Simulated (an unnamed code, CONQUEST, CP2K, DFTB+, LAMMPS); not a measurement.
## InP with crystalline order left by the classical run (72 atoms) in CP2K

How do the settings of CP2K change the result for InP with crystalline order left by the classical run (72 atoms)? A plane-wave run serves as the yardstick.

Main program and level: CP2K 2026.2; the method is named at each step.

## (1) Starting point

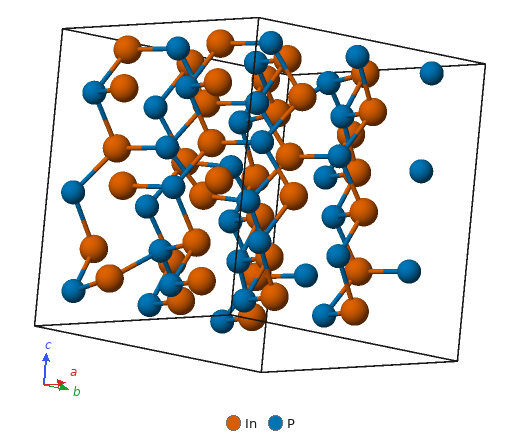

The cell as given, from a free direction (indium orange, phosphorus blue). Bonds to atoms that aren't drawn are left out. Some periodic images of atoms are drawn too.

The cell holds 72 atoms: 36 In and 36 P. Cell: a = 12.491 Å, b = 12.491 Å, c = 12.491 Å, α = 90.0°, β = 90.0°, γ = 90.0°. 72 atoms (36 In, 36 P) placed at random at 4.47 g/cm³, melted at 2500 K for 10 ps at fixed volume with the Vashishta potential (Branicio, Rino, Gan and Tsuzuki, J. Phys.: Condens. Matter 21, 095002 (2009)). Quenched from 2500 K to 300 K at 20 K/ps and fixed volume, annealed at 1000 K for 50 ps, held 5 ps, then minimised at fixed cell.

The yardstick, on the same geometry:

- method: Kohn-Sham DFT, PBE, PAW, plane waves (unnamed code); cutoff 420 eV, Γ point, fermi-dirac smearing of 0.05 eV; PAW set soft_2
- r.m.s. force component: 0.1616 eV/Å
- longest force: 0.4971 eV/Å
- pressure: -2.486 GPa
- SCF cycles: 10
- time: 19 s on 4 threads of Intel Xeon Platinum 8559C (Emerald Rapids), shared host
- CPU time: 68 s

## (2) PBE, DZVP-MOLOPT-SR, 800/60 Ry, diagonalisation

Method: Kohn-Sham DFT, PBE, GTH-PBE pseudopotentials, Gaussian and plane waves, DZVP-MOLOPT-SR-GTH, diagonalisation.

The input, input.inp:

```
&GLOBAL
  PROJECT cell
  RUN_TYPE ENERGY_FORCE
  PRINT_LEVEL LOW
&END GLOBAL
&FORCE_EVAL
  METHOD QS
  STRESS_TENSOR ANALYTICAL
  &DFT
    BASIS_SET_FILE_NAME BASIS_MOLOPT
    POTENTIAL_FILE_NAME GTH_POTENTIALS
    &MGRID
      CUTOFF 800
      REL_CUTOFF 60
      NGRIDS 5
    &END MGRID
    &QS
      EPS_DEFAULT 1.0E-12
    &END QS
    &SCF
      SCF_GUESS ATOMIC
      EPS_SCF 1.0E-06
      MAX_SCF 200
      ADDED_MOS 50
      &DIAGONALIZATION
        ALGORITHM STANDARD
      &END DIAGONALIZATION
      &SMEAR ON
        METHOD FERMI_DIRAC
        ELECTRONIC_TEMPERATURE [K] 580
      &END SMEAR
      &MIXING
        METHOD BROYDEN_MIXING
        ALPHA 0.15
        NBROYDEN 8
      &END MIXING
      &PRINT
        &RESTART OFF
        &END RESTART
      &END PRINT
    &END SCF
    &XC
      &XC_FUNCTIONAL PBE
      &END XC_FUNCTIONAL
    &END XC
    &PRINT
      &MULLIKEN ON
      &END MULLIKEN
      &HIRSHFELD ON
        SHAPE_FUNCTION DENSITY
      &END HIRSHFELD
      &MO ON
        EIGENVALUES T
        OCCUPATION_NUMBERS T
        MO_INDEX_RANGE 313 336
        &EACH
          QS_SCF 0
        &END EACH
        ADD_LAST NUMERIC
      &END MO
    &END PRINT
  &END DFT
  &SUBSYS
    &CELL
      A 12.49090 0.00000 0.00000
      B 0.00000 12.49090 0.00000
      C 0.00000 0.00000 12.49090
    &END CELL
    &COORD
      SCALED
      In 0.30389 0.67570 0.46026
      In 0.10719 0.84798 0.29355
      In 0.60604 0.17774 0.95491
      In 0.83449 0.67384 0.45673
      In 0.09918 0.50226 0.62595
      In 0.07301 0.50833 0.29071
      In 0.36665 0.36771 0.48223
      In 0.07563 0.50526 0.95851
      In 0.58838 0.83596 0.62413
      In 0.32866 0.34563 0.12561
      In 0.38041 0.00392 0.45807
      In 0.30961 0.70070 0.81317
      In 0.13594 0.17582 0.95176
      In 0.58096 0.83829 0.95706
      In 0.81250 0.00801 0.79038
      In 0.30852 0.67689 0.12450
      In 0.61037 0.17710 0.62021
      In 0.82060 0.01227 0.12216
      In 0.05579 0.17825 0.28493
      In 0.55825 0.51728 0.29132
      In 0.63619 0.84235 0.29063
      In 0.36911 0.34102 0.78778
      In 0.31880 0.03632 0.15363
      In 0.34333 0.00127 0.78713
      In 0.13054 0.17381 0.61965
      In 0.83140 0.67472 0.79412
      In 0.86027 0.01290 0.45938
      In 0.83458 0.67487 0.12285
      In 0.55730 0.51504 0.95702
      In 0.57912 0.17780 0.28678
      In 0.62634 0.50702 0.62460
      In 0.86172 0.34144 0.45781
      In 0.86020 0.33941 0.79091
      In 0.80233 0.34900 0.12288
      In 0.06353 0.84619 0.95887
      In 0.06256 0.84346 0.62668
      P 0.11378 0.05814 0.12248
      P 0.86885 0.55262 0.28875
      P 0.30578 0.52776 0.60525
      P 0.10194 0.72245 0.79366
      P 0.85914 0.89026 0.95665
      P 0.59629 0.39412 0.12494
      P 0.83211 0.54833 0.62549
      P 0.35020 0.55488 0.95891
      P 0.61691 0.05231 0.12273
      P 0.60840 0.04978 0.78813
      P 0.62672 0.71736 0.79277
      P 0.12174 0.38640 0.12628
      P 0.10475 0.72188 0.12369
      P 0.57189 0.39184 0.45899
      P 0.57186 0.38927 0.78937
      P 0.83908 0.89012 0.29072
      P 0.37225 0.20059 0.27046
      P 0.06847 0.37677 0.79125
      P 0.06589 0.38217 0.45872
      P 0.62996 0.71738 0.45559
[... 12 atom lines left out ...]
      P 0.81468 0.22201 0.62255
      P 0.33893 0.22147 0.95541
      P 0.84883 0.22216 0.28527
      P 0.85763 0.88622 0.62668
    &END COORD
    &KIND In
      BASIS_SET DZVP-MOLOPT-SR-GTH-q13
      POTENTIAL GTH-PBE-q13
    &END KIND
    &KIND P
      BASIS_SET DZVP-MOLOPT-SR-GTH-q5
      POTENTIAL GTH-PBE-q5
    &END KIND
  &END SUBSYS
  &PRINT
    &FORCES ON
    &END FORCES
    &STRESS_TENSOR ON
    &END STRESS_TENSOR
  &END PRINT
&END FORCE_EVAL
```

Started as:

```bash
$ OMP_NUM_THREADS=2 cp2k.psmp -i input.inp > output.txt
```

Numbers of over 12 decimals in the logs are rounded to 6 here.

What it wrote:

```text
CP2K| version string:                                       CP2K version 2026.2
 CP2K| Input file name                                                 input.inp
 GLOBAL| Basis set file name                                        BASIS_MOLOPT
 GLOBAL| Potential file name                                      GTH_POTENTIALS
 GLOBAL| Run type                                                   ENERGY_FORCE
 GLOBAL| Total number of message passing processes                             1
 GLOBAL| Number of threads for this process                                    2
 TOTAL NUMBERS AND MAXIMUM NUMBERS
  Total number of            - Atomic kinds:                                   2
                             - Atoms:                                         72
                             - Shell sets:                                    72
                             - Shells:                                       432
                             - Primitive Cartesian functions:                360
                             - Cartesian basis functions:                   1584
                             - Spherical basis functions:                   1368
  Maximum angular momentum of- Orbital basis functions:                        3
                             - Local part of the GTH pseudopotential:          0
                             - Non-local part of the GTH pseudopotential:      4
 SCF PARAMETERS         Density guess:                                    ATOMIC
                        max_scf:                                             200
                        eps_scf:                                        1.00E-06
                        added MOs                                        50    0
                        Mixing method:                            BROYDEN_MIXING
                                                charge density mixing in g-space
                        Smear method:                                FERMI_DIRAC
                        Electronic temperature [K]:                        580.0
                        Electronic temperature [a.u.]:                  1.84E-03
                        Accuracy threshold:                             1.00E-10
 Extrapolation method: initial_guess
 Number of electrons:                                                        648
 Number of occupied orbitals:                                                324
 Number of molecular orbitals:                                               374
 Number of orbital functions:                                               1368
 Number of independent orbital functions:                                   1368
 SCF WAVEFUNCTION OPTIMIZATION
  Step     Update method      Convergence         Total energy    Change
     1 NoMix/Diag. 0.15E+00     1.29546581     -2265.6741066818 -2.27E+03
     2 Broy./Diag. 0.15E+00     0.10701035     -2262.4881783159  3.19E+00
     3 Broy./Diag. 0.15E+00     0.23173679     -2263.6123910205 -1.12E+00
     4 Broy./Diag. 0.15E+00     0.03281214     -2264.9342435405 -1.32E+00
[...]
18 Broy./Diag. 0.15E+00     0.00000124     -2263.9986688630 -1.13E-05
    19 Broy./Diag. 0.15E+00     0.00000057     -2263.9986796830 -1.08E-05
  *** SCF run converged in    19 steps ***
  Electronic density on regular grids:       -647.9999999998        0.0000000002
  Core density on regular grids:              647.9999999992       -0.0000000008
  Total charge density on r-space grids:       -0.0000000006
  Total charge density g-space grids:          -0.0000000006
  Overlap energy of the core charge distribution:               6.1223e-10
  Self energy of the core charge distribution:              -3828.666267
  Core Hamiltonian energy:                                   1137.220480
  Hartree energy:                                             753.869495
  Exchange-correlation energy:                               -326.413851
  Electronic entropic energy:                                  -0.00853631
  Fermi energy:                                                 0.153009
  Total energy:                                             -2263.998680
  Total energy (extrapolated to T->0):                      -2263.994412
 MO| EIGENVALUES AND OCCUPATION NUMBERS
 MO|
 MO|  Index      Eigenvalue [a.u.]        Eigenvalue [eV]             Occupation
 MO|    313               0.133894               3.643451               1.999940
 MO|    314               0.135927               3.698773               1.999817
 MO|    315               0.136363               3.710625               1.999768
[...]
MO|    335               0.188594               5.131917               0.000000
 MO|    336               0.188899               5.140191               0.000000
 MO| Sum:                                                             648.000000
 MO| E(Fermi):            0.153009 a.u.          4.163599 eV
 !-----------------------------------------------------------------------------!
                     Mulliken Population Analysis
 #  Atom  Element  Kind  Atomic population                           Net charge
       1     In       1         12.712416                              0.287584
       2     In       1         12.722679                              0.277321
       3     In       1         12.749145                              0.250855
[...]
71     P        2          5.278649                             -0.278649
      72     P        2          5.276127                             -0.276127
 # Total charge                            648.000000                  0.000000
 !-----------------------------------------------------------------------------!
 !-----------------------------------------------------------------------------!
                           Hirshfeld Charges
  #Atom  Element  Kind  Ref Charge     Population                    Net charge
      1       In     1      13.000         12.768                         0.232
      2       In     1      13.000         12.768                         0.232
      3       In     1      13.000         12.771                         0.229
[...]
71       P      2       5.000          5.236                        -0.236
     72       P      2       5.000          5.240                        -0.240
  Total Charge                                                            0.000
 !-----------------------------------------------------------------------------!
 ENERGY| Total FORCE_EVAL ( QS ) energy [hartree]          -2263.998695
 FORCES| Atomic forces [hartree/bohr]
 FORCES|   Atom     x               y               z               |f|
 FORCES|      1 -2.17040974E-03  2.19365831E-03  2.30427925E-04   3.09449710E-03
 FORCES|      2  1.47470742E-03 -1.39709259E-03  3.62404077E-04   2.06348405E-03
 FORCES|      3  3.62476363E-04  5.81545955E-04 -1.57940912E-03   1.72166140E-03
[...]
FORCES|     71 -2.56923307E-03  1.54391575E-03 -6.25731909E-03   6.93820413E-03
 FORCES|     72  1.67519597E-03 -1.36132915E-03  1.50230965E-03   2.62991119E-03
 FORCES| Sum    -2.63176262E-05  1.62504667E-05  2.27059925E-05
 FORCES| Total atomic force                                       3.83700041E-05
 STRESS| Analytical stress tensor [bar]
 STRESS|                        x                   y                   z
 STRESS|      x       -4.15022317458E+04   1.58393531261E+03  -5.27578759567E+02
 STRESS|      y        1.58393531261E+03  -1.41989283121E+04  -3.05934057604E+03
 STRESS|      z       -5.27578759567E+02  -3.05934057604E+03  -8.08010586188E+03
 STRESS| 1/3 Trace                                            -2.12604219733E+04
```

Banners, paths, timers and routine set-up lines are dropped from the logs unmarked, and long logs keep their key lines alone; longer cuts are marked.

Against the reference:

- r.m.s. force component: 0.1596 eV/Å
- r.m.s. difference of force components: 20.71 meV/Å
- longest difference of force vectors: 53.08 meV/Å
- force difference over r.m.s. force: 12.82 %
- slope of forces against the reference's: 0.98
- correlation of force components: 0.9918
- pressure: -2.126 GPa
- pressure difference: 0.36 GPa

Length of the force difference by element (eV/Å):

| element | atoms | mean | most |
| --- | --- | --- | --- |
| In | 36 | 0.036 | 0.053 |
| P | 36 | 0.034 | 0.045 |

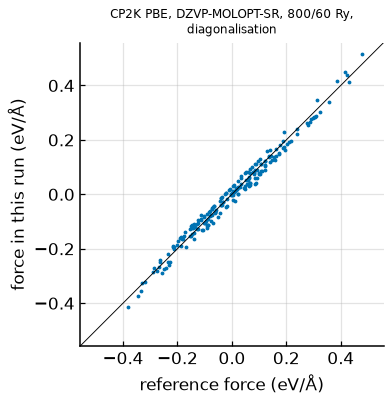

Force components against those of the reference; the line marks equality.

A closer look about P61, which bears the longest force: 9 atoms, nearest first, numbered in the order of the input, with positions taken from that point.

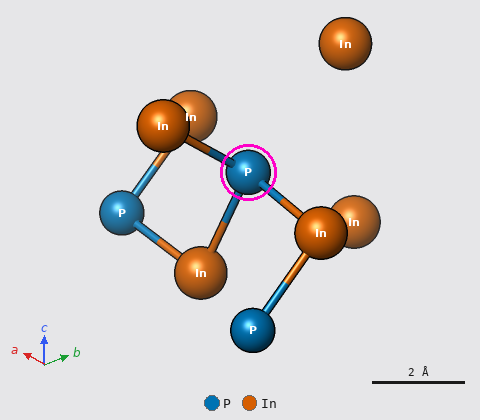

The atoms of the table, within 4.0 Å (arrows a, b, c point along x, y, z); some may hide others; the central atom is ringed.

| atom | x | y | z | distance (Å) | bonds | Hirshfeld charge (e) | Fx | Fy | Fz (eV/Å) |
| --- | --- | --- | --- | --- | --- | --- | --- | --- | --- |
| P61 | 0.00 | 0.00 | 0.00 | 0.00 | 3 | -0.23 | 0.185 | 0.196 | 0.449 |
| In24 | -0.36 | 1.77 | -1.88 | 2.61 | 3 | 0.23 | -0.121 | -0.129 | -0.028 |
| In12 | -0.78 | -1.98 | -1.55 | 2.64 | 3 | 0.24 | -0.094 | 0.073 | -0.106 |
| In14 | 2.61 | -0.26 | 0.24 | 2.64 | 3 | 0.23 | -0.286 | -0.079 | 0.003 |
| In16 | -0.79 | -2.28 | 2.34 | 3.36 | 3 | 0.23 | -0.116 | 0.078 | -0.127 |
| In23 | -0.66 | 2.21 | 2.70 | 3.55 | 3 | 0.23 | 0.002 | 0.108 | -0.025 |
| P44 | -0.27 | -3.80 | 0.27 | 3.82 | 3 | -0.23 | 0.039 | -0.082 | 0.138 |
| In35 | -3.85 | -0.17 | 0.27 | 3.86 | 3 | 0.24 | -0.192 | 0.066 | 0.054 |
| P64 | 0.11 | 0.22 | -3.94 | 3.95 | 3 | -0.24 | 0.282 | -0.412 | 0.081 |

Forces lie 13 % from the reference's.

## (3) BLYP, DZVP-MOLOPT-SR, 800/60 Ry, diagonalisation

Method: Kohn-Sham DFT, BLYP, GTH-BLYP pseudopotentials, Gaussian and plane waves, DZVP-MOLOPT-SR-GTH, diagonalisation.

Edit input.inp of step 2 so:

```diff
@@ -42,3 +42,3 @@
     &XC
-      &XC_FUNCTIONAL PBE
+      &XC_FUNCTIONAL BLYP
       &END XC_FUNCTIONAL
@@ -69,4 +69,27 @@
     &COORD
-      SCALED
-[... 72 atom lines left out: the same atoms as in the first run ...]
+      In 3.79586 8.44010 5.74906
+      In 1.33890 10.59203 3.66670
+      In 7.56999 2.22013 11.92769
+      In 10.42353 8.41687 5.70497
+      In 1.23885 6.27368 7.81868
+      In 0.91196 6.34950 3.63123
+      In 4.57979 4.59303 6.02349
+      In 0.94469 6.31115 11.97265
+      In 7.34940 10.44189 7.79595
+      In 4.10526 4.31723 1.56898
+      In 4.75166 0.04896 5.72171
+      In 3.86731 8.75237 10.15723
+      In 1.69801 2.19615 11.88834
+      In 7.25671 10.47100 11.95454
+      In 10.14886 0.10005 9.87256
+      In 3.85369 8.45497 1.55512
+      In 7.62407 2.21214 7.74698
+      In 10.25003 0.15326 1.52589
+      In 0.69687 2.22650 3.55903
+      In 6.97304 6.46129 3.63885
+[... 48 atom lines left out ...]
+      P 10.17609 2.77310 7.77621
+      P 4.23354 2.76636 11.93393
+      P 10.60265 2.77498 3.56328
+      P 10.71257 11.06969 7.82780
     &END COORD
@@ -74,3 +97,3 @@
       BASIS_SET DZVP-MOLOPT-SR-GTH-q13
-      POTENTIAL GTH-PBE-q13
+      POTENTIAL GTH-BLYP-q13
     &END KIND
@@ -78,3 +101,3 @@
       BASIS_SET DZVP-MOLOPT-SR-GTH-q5
-      POTENTIAL GTH-PBE-q5
+      POTENTIAL GTH-BLYP-q5
     &END KIND
```

What it wrote:

```text
CP2K| version string:                                       CP2K version 2026.2
 CP2K| Input file name                                                 input.inp
 GLOBAL| Basis set file name                                        BASIS_MOLOPT
 GLOBAL| Potential file name                                      GTH_POTENTIALS
[... lines left out ...]
 Number of electrons:                                                        648
[... lines left out ...]
  Step     Update method    Convergence         Total energy    Change
[... lines left out ...]
  *** SCF run converged in    19 steps ***
[... lines left out ...]
  Fermi energy:                                                 0.167026
  Total energy:                                             -2255.509165
  Total energy (extrapolated to T->0):                      -2255.504805
[... lines left out ...]
 MO| E(Fermi):            0.167026 a.u.          4.545004 eV
[... lines left out ...]
 ENERGY| Total FORCE_EVAL ( QS ) energy [hartree]          -2255.509157
[... lines left out ...]
 FORCES|      1 -6.19074132E-04  3.53820364E-03  6.74642648E-04   3.65476134E-03
 FORCES|      2  1.89657602E-04 -5.36293642E-04  5.20380283E-04   7.70958180E-04
 FORCES|      3 -1.41457553E-03  1.20134515E-03 -1.70254376E-03   2.51851332E-03
[...]
FORCES|     71 -3.59753786E-03  1.24700289E-03 -6.54389216E-03   7.57098538E-03
 FORCES|     72  1.15153813E-03 -1.81732822E-03  1.54736797E-03   2.65010746E-03
 FORCES| Sum    -3.83013779E-04 -2.69914123E-04  2.51768967E-04
 FORCES| Total atomic force                                       5.31921800E-04
 STRESS| Analytical stress tensor [bar]
 STRESS|                        x                   y                   z
 STRESS|      x       -9.32935507016E+03   1.38305525926E+03  -4.44570786462E+02
 STRESS|      y        1.38305525926E+03   1.82043270989E+04  -3.47249862553E+03
 STRESS|      z       -4.44570786462E+02  -3.47249862553E+03   2.52573805789E+04
 STRESS| 1/3 Trace                                             1.13774508692E+04
```

Compared with the plane-wave run:

```
r.m.s. force component                  : 0.1673 eV/Å
r.m.s. difference of force components   : 65.34 meV/Å
longest difference of force vectors     : 177.3 meV/Å
force difference over r.m.s. force      : 40.44 %
slope of forces against the reference's : 0.9541
correlation of force components         : 0.9216
pressure                                : 1.138 GPa
pressure difference                     : 3.624 GPa
```

Against the first run (13 %), the force difference from the reference is 40 %; the model has changed, so this is no error of the program alone.

[end of part 1 of 2]

[Also dropped from logs without a mark: logging warnings of Python, and SIESTA's first energy breakdown and zero terms.]

[Logs are printed without paths, hosts, clocks, repeated set-up lines and the standing remarks that a program may print on its own settings, such as how far it seeks lower states.]

[Hosts, paths, dates, database ids (printed as entryN), source tags and the programs' standing remarks are cut or masked in the printed files.]
